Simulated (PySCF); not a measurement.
NMR shielding calculation, with input and output: CH₁₀B₂N₂

System: CH₁₀B₂N₂, SMILES C[BH-]1[NH2+][BH2-][NH2+]1.
Method: GIAO CAM-B3LYP/cc-pVDZ NMR shielding, non-relativistic, gas phase (PySCF 2.14.0).

The geometry comes from this level: GFN2-xTB. It belongs to a series of runs on one base structure; here: CAM-B3LYP/cc-pVDZ; conv 1e-08; aux def2-qzvpp-jkfit. Figures and captions count atoms from 1; the log counts them from 0 in places.

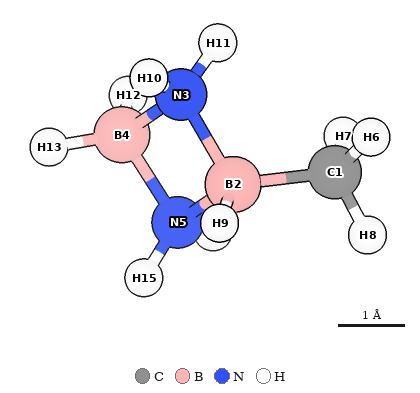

*The input geometry (ball-and-stick view, seen at a tilt; atoms are numbered from 1 in the order of the input).*

**Input file**
```
{"job": {"kind": "nmr", "xc": "CAM-B3LYP", "basis": "cc-pVDZ", "pop": false, "scf": {"conv": 1e-08, "aux": "def2-qzvpp-jkfit"}}, "charge": 0, "multiplicity": 1}
C      1.811210    -0.195516    -0.120258
B      0.426161     0.382928     0.474463
N     -0.519446     0.956627    -0.667520
B     -1.587342    -0.155715    -0.284553
N     -0.606296    -0.782812     0.795850
H      2.460096     0.599307    -0.484248
H      1.647765    -0.883024    -0.950115
H      2.378723    -0.734625     0.636545
H      0.533183     1.143140     1.381474
H     -0.825489     1.912461    -0.544869
H     -0.137994     0.866247    -1.600330
H     -1.806092    -0.900967    -1.183604
H     -2.553998     0.314852     0.218793
H     -0.265455    -1.706854     0.563561
H     -0.959440    -0.808062     1.742900
```

The first line tells a small driver script what to run in PySCF; the rest is the geometry in Å.

Machine: 1 CPU thread, shared host.

Launch command:
```bash
OMP_NUM_THREADS=1 python <driver script> task.json out
```

**Output**
```
final grid: 109328 points
cycle   1  E = -203.2629289898  dE =  6.202e-01  |g| = 4.145e-01  |ddm| = 6.765e+00
cycle   2  E = -203.2872949644  dE = -2.437e-02  |g| = 3.330e-01  |ddm| = 1.530e+00
cycle   3  E = -203.3137085408  dE = -2.641e-02  |g| = 4.355e-02  |ddm| = 6.308e-01
cycle   4  E = -203.3141238397  dE = -4.153e-04  |g| = 2.107e-02  |ddm| = 9.626e-02
cycle   5  E = -203.3142212098  dE = -9.737e-05  |g| = 3.369e-03  |ddm| = 3.589e-02
cycle   6  E = -203.3142243373  dE = -3.127e-06  |g| = 1.026e-03  |ddm| = 8.514e-03
cycle   7  E = -203.3142246322  dE = -2.950e-07  |g| = 1.577e-04  |ddm| = 2.198e-03
cycle   8  E = -203.3142246407  dE = -8.452e-09  |g| = 4.011e-05  |ddm| = 5.099e-04
converged SCF energy = -203.3142246407

GIAO shielding tensors (ppm)
atom      isotropic    diamagn.    paramagn.     s11        s22        s33       span
  0 C      188.648     240.958     -52.310    180.385    187.289    198.270     17.885
  1 B      120.660     199.229     -78.569    107.028    121.931    133.019     25.991
  2 N      247.135     298.002     -50.867    225.548    251.645    264.212     38.665
  3 B      126.933     197.944     -71.011    112.236    126.459    142.104     29.868
  4 N      246.915     298.021     -51.105    225.179    251.395    264.173     38.994
  5 H       31.686      29.231       2.455     28.392     28.662     38.002      9.610
  6 H       31.982      31.176       0.806     29.188     30.574     36.184      6.996
  7 H       31.699      29.250       2.449     28.411     28.714     37.973      9.562
  8 H       28.322      32.220      -3.898     27.003     27.533     30.430      3.427
  9 H       29.943      29.209       0.735     23.995     26.186     39.650     15.655
 10 H       30.598      30.457       0.141     25.413     27.945     38.435     13.022
 11 H       28.589      31.958      -3.369     25.213     28.344     32.210      6.997
 12 H       28.462      31.346      -2.883     25.180     28.582     31.625      6.445
 13 H       30.603      30.490       0.112     25.440     27.962     38.406     12.967
 14 H       29.948      29.230       0.719     24.003     26.197     39.645     15.642
```

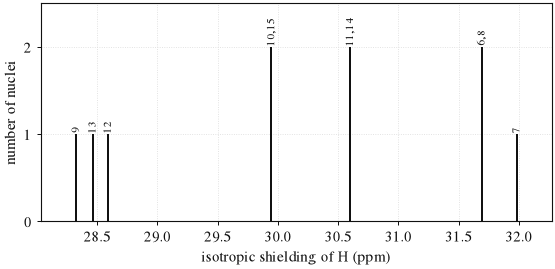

*Isotropic shieldings of the hydrogen nuclei in this fixed geometry, labelled by atom number; shielding grows to the right, so chemical shift grows to the left.*

The least shielded is H9 (28.3 ppm), the most shielded H7 (32.0 ppm).

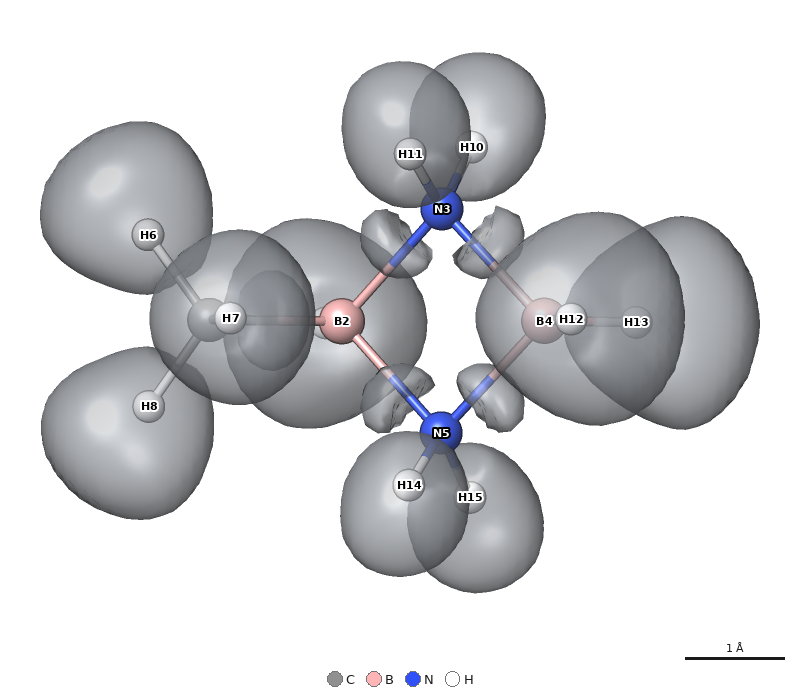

*Isosurface of the electron localisation function at 0.85 (grey), seen at an oblique angle. Only the valence region is drawn (cores and ρ < 0.01 e/Å³ removed).*

C–B (1.61 Å): the ELF peaks at about 1 between the atoms (a covalent bond).

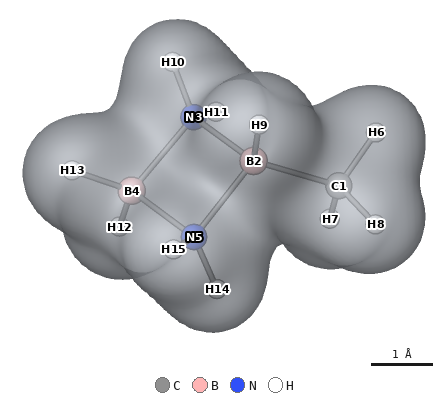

*Isosurface of the total electron density at 0.1 e/Å³ (grey), seen at a tilt.*

At this value the surface is in one piece. On the grid the lowest density along these lines, outside the cores, is 0.88 e/Å³ (B–N, 1.59 Å), 1.1 e/Å³ (C–B, 1.61 Å), 2.2 e/Å³ (N–H, 1.01 Å) and 1.8 e/Å³ (C–H, 1.09 Å).

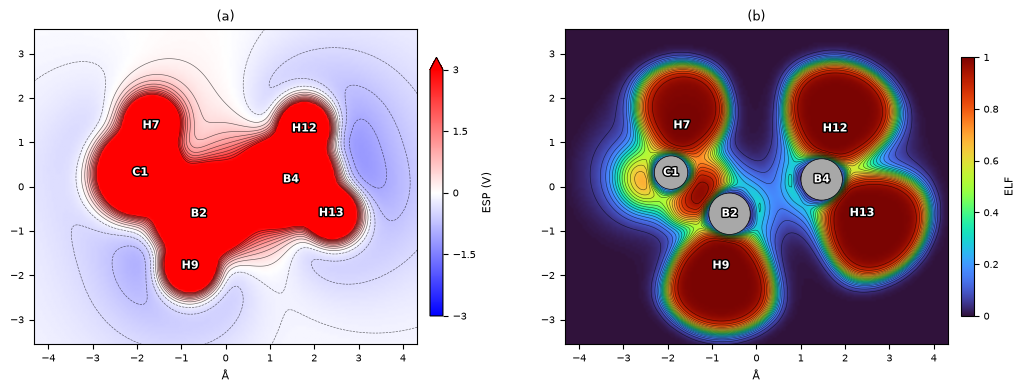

*(a) molecular electrostatic potential; (b) ELF on the plane of atoms C1, B2 and H9. Grey discs, where drawn, cover atomic cores.*

B–H (1.19 Å): the ELF climbs to about 1 towards the hydrogen; a covalent bond by its length.

**Results in brief**

```csv
quantity,value
outcome,converged
total energy,−203.314225 hartree
HOMO,−9.19 eV
LUMO,2.31 eV
dipole moment,0.30 D
"isotropic shielding, C",188.6 ppm
"isotropic shielding, B",120.7 to 126.9 ppm
"isotropic shielding, N",246.9 to 247.1 ppm
"isotropic shielding, H",28.3 to 32.0 ppm
wall time,14 s
peak memory,0.58 GiB
```

**Notes**

Settings chosen away from the usual ones: CAM-B3LYP/cc-pVDZ; conv 1e-08; aux def2-qzvpp-jkfit.

Hardware used: one thread of Intel Xeon Platinum 8488C. The machine was shared with other jobs.
